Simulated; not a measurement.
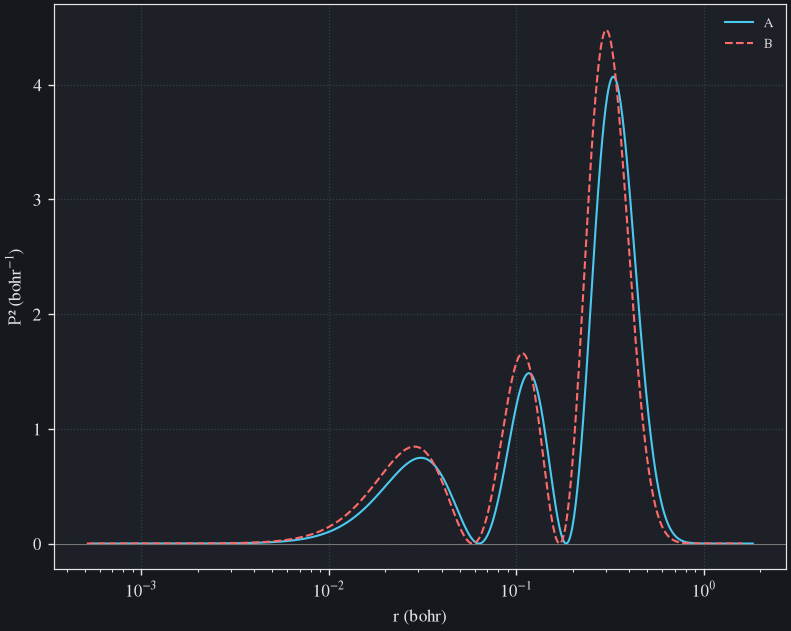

Two nuclei with the same 56 electrons, [Kr] 4d10 4f10 (open shells shared over both j by 2j + 1), were computed: Cf⁴²⁺; U³⁶⁺. Method: Dirac Kohn-Sham, LDA (Slater exchange, Perdew-Wang correlation), spin-unpolarised, spherical densities, point nucleus; computed with the in-house radial solver.

The plot shows P² of the 4p3/2 orbital in both runs (large components where relativistic).

Q: Which curve belongs to which run?

Answer: A is U³⁶⁺ (⟨r⟩ = 0.342 bohr, eigenvalue −2149 eV); B is Cf⁴²⁺ (⟨r⟩ = 0.312 bohr, eigenvalue −2727 eV). The larger nuclear charge pulls the orbital in.

Timing: of two timed runs behind this, the shorter took 0.12 s of wall time and the longer 0.13 s, on one thread (processor not recorded).
